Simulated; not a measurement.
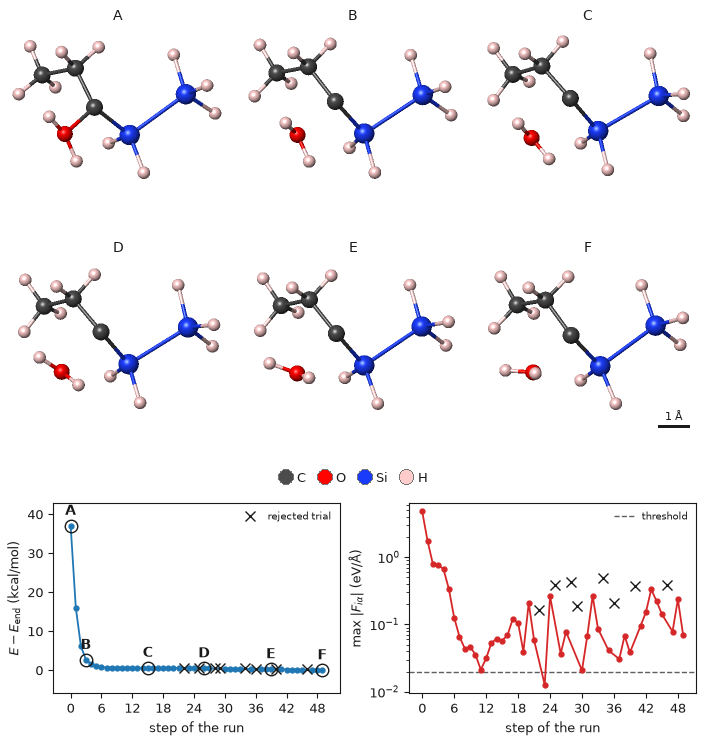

Frames of a relaxation of C3H12OSi2, marked on the history of the run. The picture is a ball-and-stick view, seen at a tilt.

The run was meant to prepare an end point of a later path (hydrogen shift) calculation, from a guessed geometry; whether the relaxed structure still is that end point isn't judged here.

These are results of RKS CAM-B3LYP-D4/6-31G, not measurements.

Input
```yaml
crystal:
  periodic: [false, false, false]
  atoms:
    - { symbol: C, position_ang: [-1.6378, -1.5029, -0.2934] }
    - { symbol: C, position_ang: [-0.5728, -1.0656, 0.6551] }
    - { symbol: C, position_ang: [0.7304, -0.6913, -0.0428] }
    - { symbol: O, position_ang: [1.261, -1.8004, -0.8341] }
    - { symbol: Si, position_ang: [0.7975, 0.9722, -0.9643] }
    - { symbol: Si, position_ang: [0.5608, 2.6845, 0.6087] }
    - { symbol: H, position_ang: [-1.3657, -2.3013, -0.9308] }
    - { symbol: H, position_ang: [-2.5359, -1.7407, 0.2541] }
    - { symbol: H, position_ang: [-1.97, -0.6094, -0.9124] }
    - { symbol: H, position_ang: [-0.9159, -0.2475, 1.3247] }
    - { symbol: H, position_ang: [-0.3997, -1.9256, 1.3314] }
    - { symbol: H, position_ang: [1.82707, -1.36813, -1.52171] }
    - { symbol: H, position_ang: [1.1775, -2.5685, -0.2712] }
    - { symbol: H, position_ang: [2.0704, 1.1612, -1.6382] }
    - { symbol: H, position_ang: [-0.3028, 1.0332, -1.9502] }
    - { symbol: H, position_ang: [-0.73, 2.5601, 1.3425] }
    - { symbol: H, position_ang: [1.6612, 2.6163, 1.6202] }
    - { symbol: H, position_ang: [0.5936, 4.0251, -0.0224] }
basis:
  gaussian: { orbitals: "6-31G" }
hamiltonian:
  xc: cam_b3lyp
  dispersion: d4
relax:
  f_tol: 0.02
  max_steps: 50
```

Launched with:
```bash
dft run input.yaml --threads 2 --pin off --max-ram 3072MiB --backend cpu --events-out ev --progress --plain --runs-dir out
```

> What happens along the run?

The relaxation stopped without meeting its thresholds, so the last structure isn't shown to be converged. It used up its limit of 50 steps. Over 41 accepted moves (49 points after the start) the energy falls by 37.0 kcal/mol. The largest force component goes from 4.8 to 0.069 eV/Å. The line search rejected the trial steps at points 22, 25, 28, 29, 34, 36, 40, 46 of the run, counted from 0. The forces were under the threshold at step 23 (counted from 0), but the run went on from there. The largest moves after the best rigid fit, 1.27 Å, are those of H12 and H13. Largest moves by element: H 1.27 Å, C 0.28 Å, O 0.22 Å, Si 0.17 Å. Among the contacts that change: C3–O4 1.462 → 1.820 Å, C1–C2 1.492 → 1.539 Å, Si5–H14 1.453 → 1.500 Å, C1–H9 1.137 → 1.094 Å. Among the angles between lasting bonds that change: H12–O4–H13 144.1° → 114.5°, C3–Si5–H15 109.4° → 120.9°, C3–C2–H10 111.0° → 103.1°. Among other motions, groups turn about C2–C3 by about 25°. From step 0 to 3: H15 moves most (0.29 Å), energy −34.4 kcal/mol. From step 3 to 15: H12 moves most (0.28 Å), energy −2.02 kcal/mol. From step 15 to 26: H13 moves most (0.44 Å), energy −0.13 kcal/mol. From step 26 to 39: H13 moves most (0.44 Å), energy −0.22 kcal/mol. From step 39 to 49: H13 moves most (0.44 Å), energy −0.28 kcal/mol.

Cost: the CAM-B3LYP-D4/6-31G relaxation behind this (18 atoms in its input) lasted 2.9 min of wall time on 2 threads of Intel Xeon Platinum 8488C (Sapphire Rapids), with a peak memory of 0.32 GiB. The host was shared, so the time is rough. The program was a development build.
